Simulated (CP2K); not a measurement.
# PDG run of doublet [C3H10PSi]2−

We compute energy and forces of doublet [C3H10PSi]2−. 

Program for the calculation: CP2K 2026.2.

## 1. The molecule

The species is [C3H10PSi]2− (15 atoms), typed as a doublet with charge -2. SMILES of the parent species: `C[Si](C)(C)[PH-]`. The shape comes from GFN2-xTB, which is rough for such elements, and wasn't checked as a minimum. That shape belongs to the parent species and isn't relaxed for this state.

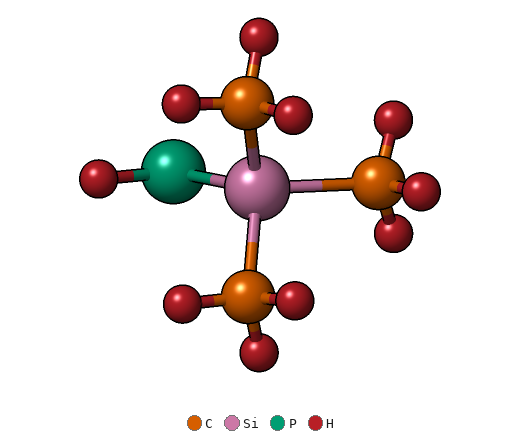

Viewed from a chosen angle; carbon orange, silicon pink, phosphorus teal, hydrogen red.

## 2. Energy and gradient at PDG

File calc.inp:

```
&global
   project_name calc
   run_type ENERGY_FORCE
   print_level MEDIUM
&end

&force_eval
   method QS
   &dft
      charge -2
      multiplicity 2
      unrestricted_kohn_sham T
      &qs
         method PDG
         eps_default 1.0E-10
         &se
            &coulomb
               cutoff [angstrom] 50
               rc_range [angstrom] 0
            &end
            &exchange
               cutoff [angstrom] 50
               rc_range [angstrom] 0
            &end
         &end
      &end
      ! cluster boundary conditions
      &poisson
         periodic NONE
         poisson_solver ANALYTIC
      &end
      &scf
         scf_guess ATOMIC
         eps_scf 1.0E-06
         max_scf 100
         added_mos 2
         &diagonalization
            algorithm STANDARD
         &end
         &mixing
            method DIRECT_P_MIXING
            alpha 0.4
         &end
      &end
      &print
         &moments
            periodic F
            reference COM
            max_moment 1
         &end
         &mo ON
            energies T
            occupation_numbers T
            ndigits 6
            &each
               qs_scf 0
            &end
            add_last NUMERIC
         &end
         &hirshfeld OFF
         &end
      &end
   &end
   &subsys
      ! vacuum box
      &cell
         abc 14.3 15.1 14.2
         periodic NONE
      &end
      &coord
         UNIT bohr
         C     -3.2748198     0.2059424     0.1821129
         Si     0.2752008     0.6189987    -0.5665021
         C      1.7421574     0.3370516     2.7650662
         C      1.1828363    -2.4889772    -2.1743567
         P      1.3626248     3.8256372    -2.8405985
         H     -3.9683115     1.8006444     1.2750738
         H     -3.6564311    -1.5060739     1.2545514
         H     -4.3746971     0.1272731    -1.5494809
         H      1.2179474     1.9535611     3.9186684
         H      3.7917166     0.3049451     2.6531944
         H      1.1334955    -1.3623036     3.7488198
         H      0.6285229    -4.1199620    -1.0550719
         H      0.2808511    -2.6371317    -4.0096209
         H      3.2093597    -2.5779077    -2.4730846
         H      0.4495469     5.5183215    -1.1287901
      &end
      &topology
         &center_coordinates
         &end
      &end
   &end
   &print
      &forces ON
      &end
   &end
&end
```

The run is started by

```console
OMP_NUM_THREADS=1 cp2k.psmp -i calc.inp > calc.out 2>&1
```

The log of the run:

```text
CP2K| version string:                                       CP2K version 2026.2
 CP2K| Input file name                                                  calc.inp

 GLOBAL| Basis set file name                                           BASIS_SET
 GLOBAL| Potential file name                                           POTENTIAL
 GLOBAL| Coordinate file name                                      __STD_INPUT__
 GLOBAL| Method name                                                        CP2K
 GLOBAL| Project name                                                       calc
 GLOBAL| Run type                                                   ENERGY_FORCE
 GLOBAL| FFT library                                                       FFTW3
 GLOBAL| Diagonalization library                                       ScaLAPACK
 GLOBAL| Global print level                                               MEDIUM
 GLOBAL| Total number of message passing processes                             1
 GLOBAL| Number of threads for this process                                    1
 GLOBAL| CPU model name                          Intel(R) Xeon(R) Platinum 8488C

 CELL| Volume [angstrom^3]:                                          3066.206000
 CELL| Vector a [angstrom]:      14.300     0.000     0.000   |a| =    14.300000
 CELL| Vector b [angstrom]:       0.000    15.100     0.000   |b| =    15.100000
 CELL| Vector c [angstrom]:       0.000     0.000    14.200   |c| =    14.200000
 CELL| Angle (b,c), alpha [degree]:                                    90.000000
 CELL| Angle (a,c), beta  [degree]:                                    90.000000
 CELL| Angle (a,b), gamma [degree]:                                    90.000000
 CELL| Numerically orthorhombic:                                             YES
 CELL| Periodicity                                                          NONE

 GENERATE|  Preliminary Number of Bonds generated:                             0
 GENERATE|  Achieved consistency in connectivity generation.

                                   2008 - 2015

 SEMIEMPIRICAL|                             Coulomb Integral cutoff/taper values
 SEMIEMPIRICAL| Cutoff [a.u.]                                             94.486
 SEMIEMPIRICAL| Taper  [a.u.]                                             94.486
 SEMIEMPIRICAL| Range  [a.u.]                                              0.000

 SEMIEMPIRICAL|                            Exchange Integral cutoff/taper values
 SEMIEMPIRICAL| Cutoff [a.u.]                                             94.486
 SEMIEMPIRICAL| Taper  [a.u.]                                             94.486
 SEMIEMPIRICAL| Range  [a.u.]                                              0.000

 ATOMIC KIND INFORMATION

  1. Atomic kind: C                                     Number of atoms:       3

     Orbital Basis Set                                             Carbon_STO-6G

       Number of orbital shell sets:                                           2
       Number of orbital shells:                                               2
       Number of primitive Cartesian functions:                               12
       Number of Cartesian basis functions:                                    4
       Number of spherical basis functions:                                    4
       Norm type:                                                              2

     AE Potential information for                                         Carbon
       Gaussian exponent of the core charge distribution:               3.373250
       Electronic configuration (s p d ...):                       2   2   0   0

  2. Atomic kind: Si                                    Number of atoms:       1

     Orbital Basis Set                                            Silicon_STO-6G

       Number of orbital shell sets:                                           2
       Number of orbital shells:                                               2
       Number of primitive Cartesian functions:                               12
       Number of Cartesian basis functions:                                    4
       Number of spherical basis functions:                                    4
       Norm type:                                                              2

     AE Potential information for                                        Silicon
       Gaussian exponent of the core charge distribution:               1.623245
       Electronic configuration (s p d ...):                       2   2   0   0

  3. Atomic kind: P                                     Number of atoms:       1

     Orbital Basis Set                                         Phosphorus_STO-6G

       Number of orbital shell sets:                                           2
       Number of orbital shells:                                               2
       Number of primitive Cartesian functions:                               12
       Number of Cartesian basis functions:                                    4
       Number of spherical basis functions:                                    4
       Norm type:                                                              2

     AE Potential information for                                     Phosphorus
       Gaussian exponent of the core charge distribution:               1.779993
       Electronic configuration (s p d ...):                       2   3   0   0

  4. Atomic kind: H                                     Number of atoms:      10

     Orbital Basis Set                                           Hydrogen_STO-6G

       Number of orbital shell sets:                                           1
       Number of orbital shells:                                               1
       Number of primitive Cartesian functions:                                6
       Number of Cartesian basis functions:                                    1
       Number of spherical basis functions:                                    1
       Norm type:                                                              2

     AE Potential information for                                       Hydrogen
       Gaussian exponent of the core charge distribution:              12.500000
       Electronic configuration (s p d ...):                       1   0   0   0

 MOLECULE KIND INFORMATION

 All atoms are their own molecule, skipping detailed information

 TOTAL NUMBERS AND MAXIMUM NUMBERS

  Total number of            - Atomic kinds:                                   4
                             - Atoms:                                         15
                             - Shell sets:                                    20
                             - Shells:                                        20
                             - Primitive Cartesian functions:                120
                             - Cartesian basis functions:                     30
                             - Spherical basis functions:                     30

  Maximum angular momentum of the orbital basis functions:                     1

 MODULE QUICKSTEP: ATOMIC COORDINATES IN ANGSTROM

   Atom Kind Element         X             Y             Z       Z(eff)     Mass
      1    1 C     6      5.571290      7.288990      7.220435   4.0000  12.0107
      2    2 Si   14      7.449880      7.507570      6.824285   4.0000  28.0855
      3    1 C     6      8.226160      7.358370      8.587275   4.0000  12.0107
[... 11 lines of this table left out ...]
     15    4 H     1      7.542140     10.100180      6.526735   1.0000   1.0079

 SCF PARAMETERS         Density guess:                                    ATOMIC
                        --------------------------------------------------------
                        max_scf:                                             100
                        max_scf_history:                                       0
                        max_diis:                                              4
                        --------------------------------------------------------
                        eps_scf:                                        1.00E-06
                        eps_scf_history:                                0.00E+00
                        eps_diis:                                       1.00E-01
                        eps_eigval:                                     1.00E-05
                        --------------------------------------------------------
                        level_shift [a.u.]:                             0.000000
                        added MOs                                         2    2
                        --------------------------------------------------------
                        Mixing method:                           DIRECT_P_MIXING
                        --------------------------------------------------------
                        No outer SCF

 PW_GRID| Information for grid number                                          1
 PW_GRID| Cutoff [a.u.]                                                      1.0
 PW_GRID| spherical cutoff:                                                   NO
 PW_GRID|   Bounds   1             -7       7                Points:          15
 PW_GRID|   Bounds   2             -7       7                Points:          15
 PW_GRID|   Bounds   3             -7       7                Points:          15
 PW_GRID| Volume element (a.u.^3)   6.131         Volume (a.u.^3)     20691.7840
 PW_GRID| Grid span                                                    FULLSPACE

 POISSON| Solver                                                        ANALYTIC
 POISSON| Periodicity                                                       NONE

 Extrapolation method: initial_guess

 Spin 1

 Number of electrons:                                                         17
 Number of occupied orbitals:                                                 17
 Number of molecular orbitals:                                                19

 Spin 2

 Number of electrons:                                                         16
 Number of occupied orbitals:                                                 16
 Number of molecular orbitals:                                                18

 Number of orbital functions:                                                 30
 Number of independent orbital functions:                                     30

 SCF WAVEFUNCTION OPTIMIZATION

  Step     Update method      Time    Convergence         Total energy    Change
  ------------------------------------------------------------------------------
     1 P_Mix/Diag. 0.40E+00    0.0     0.42957255       -18.1096403793 -1.81E+01
     2 P_Mix/Diag. 0.40E+00    0.0     0.25878434       -20.6423320643 -2.53E+00
     3 P_Mix/Diag. 0.40E+00    0.0     0.15526280       -22.5429082761 -1.90E+00
     4 P_Mix/Diag. 0.40E+00    0.0     0.09300798       -23.8235556508 -1.28E+00
     5 DIIS/Diag.  0.23E-02    0.0     0.05628330       -24.6434836982 -8.20E-01
     6 DIIS/Diag.  0.15E-02    0.0     0.01387283       -25.9500190081 -1.31E+00
     7 DIIS/Diag.  0.19E-02    0.0     0.00793052       -25.9494694606  5.50E-04
     8 DIIS/Diag.  0.19E-02    0.0     0.03493918       -25.9496237617 -1.54E-04
     9 DIIS/Diag.  0.60E-02    0.0     0.07347330       -25.9453587557  4.27E-03
    10 DIIS/Diag.  0.54E-03    0.0     0.00359411       -25.9506482546 -5.29E-03
    11 DIIS/Diag.  0.44E-03    0.0     0.00857760       -25.9506812969 -3.30E-05
    12 DIIS/Diag.  0.24E-03    0.0     0.00629523       -25.9507329066 -5.16E-05
    13 DIIS/Diag.  0.11E-03    0.0     0.00169727       -25.9507503436 -1.74E-05
    14 DIIS/Diag.  0.88E-04    0.0     0.00202360       -25.9507538922 -3.55E-06
    15 DIIS/Diag.  0.44E-04    0.0     0.00130166       -25.9507565669 -2.67E-06
    16 DIIS/Diag.  0.16E-04    0.0     0.00033986       -25.9507572404 -6.73E-07
    17 DIIS/Diag.  0.91E-05    0.0     0.00007242       -25.9507572983 -5.79E-08
    18 DIIS/Diag.  0.68E-05    0.0     0.00010860       -25.9507573026 -4.30E-09
    19 DIIS/Diag.  0.30E-05    0.0     0.00007139       -25.9507573088 -6.25E-09
    20 DIIS/Diag.  0.20E-05    0.0     0.00002335       -25.9507573111 -2.23E-09
    21 DIIS/Diag.  0.14E-05    0.0     0.00002063       -25.9507573117 -6.26E-10
    22 DIIS/Diag.  0.12E-05    0.0     0.00001020       -25.9507573122 -4.96E-10
    23 DIIS/Diag.  0.95E-06    0.0     0.00001381       -25.9507573124 -2.27E-10
    24 DIIS/Diag.  0.62E-06    0.0     0.00001733       -25.9507573126 -2.11E-10
    25 DIIS/Diag.  0.38E-06    0.0     0.00000384       -25.9507573127 -1.27E-10
    26 DIIS/Diag.  0.30E-06    0.0     0.00000082       -25.9507573128 -1.54E-11

  *** SCF run converged in    26 steps ***

  Core-core repulsion energy [eV]:                           2051.65129111218948
  Core Hamiltonian energy [eV]:                             -1080.71143699171830
  Two-electron integral energy [eV]:                        -3354.19174545237638
  Electronic energy [eV]:                                   -2757.80730971790672

  Total energy [eV]:                                         -706.15601860571735

  Atomic reference energy [eV]:                               708.34453734358158
  Heat of formation [kcal/mol]:                                50.46844503413210

 MO| ALPHA EIGENVALUES AND OCCUPATION NUMBERS
 MO|
 MO|  Index      Eigenvalue [a.u.]        Eigenvalue [eV]             Occupation
 MO|      1              -0.861480             -23.442065               1.000000
 MO|      2              -0.748531             -20.368555               1.000000
 MO|      3              -0.741373             -20.173795               1.000000
[... 15 lines of this table left out ...]
 MO|     19               0.364331               9.913952               0.000000
 MO| Sum:                                                              17.000000
 MO| E(Fermi):            0.161374 a.u.          4.391199 eV
 MO| Band gap:            0.197064 a.u.          5.362375 eV

 MO| BETA EIGENVALUES AND OCCUPATION NUMBERS
 MO|
 MO|  Index      Eigenvalue [a.u.]        Eigenvalue [eV]             Occupation
 MO|      1              -0.860471             -23.414620               1.000000
 MO|      2              -0.748013             -20.354456               1.000000
 MO|      3              -0.738906             -20.106665               1.000000
[... 14 lines of this table left out ...]
 MO|     18               0.378347              10.295342               0.000000
 MO| Sum:                                                              16.000000
 MO| E(Fermi):            0.079879 a.u.          2.173624 eV
 MO| Band gap:            0.290797 a.u.          7.912997 eV

 POPULATION ANALYSIS

 # Atom  Element  Kind  Atomic population (alpha,beta)   Net charge  Spin moment
      1     C        1           2.211637     2.146272    -0.357909     0.065365
      3     C        1           2.212302     2.145765    -0.358066     0.066537
      4     C        1           2.143831     2.179815    -0.323646    -0.035984
[... 11 lines of this table left out ...]
     15     H        4           0.401075     0.411242     0.187683    -0.010167
 # Total charge and spin        17.000000    16.000000    -2.000000

 SE_DIPOLE| Dipole type                                             non-periodic
 SE_DIPOLE| Moment [a.u.]           1.38529677       3.39940564      -2.86520859
 SE_DIPOLE| Moment [Debye]          3.52107285       8.64042647      -7.28263312
 SE_DIPOLE| Derivative [a.u.]       0.00000000       0.00000000       0.00000000

 ENERGY| Total FORCE_EVAL ( QS ) energy [hartree]            -25.950757312757553

 FORCES| Atomic forces [hartree/bohr]
 FORCES|   Atom     x               y               z               |f|
 FORCES|      1 -6.80849333E-03 -4.20034406E-03 -6.51506733E-04   8.02638977E-03
 FORCES|      2 -1.01713430E-02 -1.33117872E-02  2.04351459E-02   2.64245168E-02
 FORCES|      3  4.62501849E-03 -3.91215498E-03  5.28450633E-03   8.03876606E-03
[... 12 lines of this table left out ...]
 FORCES| Sum     2.84494650E-16  1.87350135E-16 -5.48172618E-16
 FORCES| Total atomic force                                       6.45391741E-16

 MEMORY| Estimated peak process memory [MiB]                                 187

 -------------------------------------------------------------------------------
 ----                             MULTIGRID INFO                            ----
 -------------------------------------------------------------------------------
 total grid count     :          1806              cutoff [a.u.]            1.00

 -------------------------------------------------------------------------------
 -                                                                             -
 -                                T I M I N G                                  -
 -                                                                             -
 -------------------------------------------------------------------------------
 SUBROUTINE                       CALLS  ASD         SELF TIME        TOTAL TIME
                                MAXIMUM       AVERAGE  MAXIMUM  AVERAGE  MAXIMUM
 CP2K                                 1  1.0    0.005    0.005    0.150    0.150
 qs_forces                            1  2.0    0.000    0.000    0.139    0.139
 qs_energies                          1  3.0    0.000    0.000    0.132    0.132
 scf_env_do_scf                       1  4.0    0.000    0.000    0.130    0.130
 scf_env_do_scf_inner_loop           26  5.0    0.002    0.002    0.130    0.130
 qs_scf_new_mos                      26  6.0    0.001    0.001    0.095    0.095
 calculate_dm_sparse                 52  7.0    0.000    0.000    0.052    0.052
 cp_dbcsr_plus_fm_fm_t               52  8.0    0.001    0.001    0.051    0.051
 dbcsr_multiply_generic              52  9.0    0.003    0.003    0.039    0.039
 rebuild_ks_matrix                   27  6.9    0.000    0.000    0.031    0.031
 build_se_fock_matrix                27  7.9    0.000    0.000    0.031    0.031
 qs_ks_update_qs_env                 26  6.0    0.000    0.000    0.028    0.028
 build_fock_matrix_coulomb           27  8.9    0.008    0.008    0.022    0.022
 make_m2s                           104 10.0    0.001    0.001    0.020    0.020
 eigensolver_simple                  52  7.0    0.001    0.001    0.017    0.017
 -------------------------------------------------------------------------------

 -------------------------------------------------------------------------------
```

Run time: 1.1 s. Hardware: 1 thread of Intel Xeon Platinum 8488C (Sapphire Rapids), shared host; peak memory 0.19 GiB.

## 3. Results

Level: PDG.

```
                                                  quantity          value
                                              total energy   -25.95076 Eh
HOMO energy (Hartree–Fock orbitals) (highest over α and β)        4.39 eV
 LUMO energy (Hartree–Fock orbitals) (lowest over α and β)        9.75 eV
                                         heat of formation  50.5 kcal/mol
                                  largest force on an atom     1.413 eV/Å
```

What this shows: The HOMO of this anion lies above zero, so its frontier levels hang on the basis. The HOMO lies at positive energy, 4.39 eV: the electron is unbound at this level or held by a compact basis; values depend on the basis.
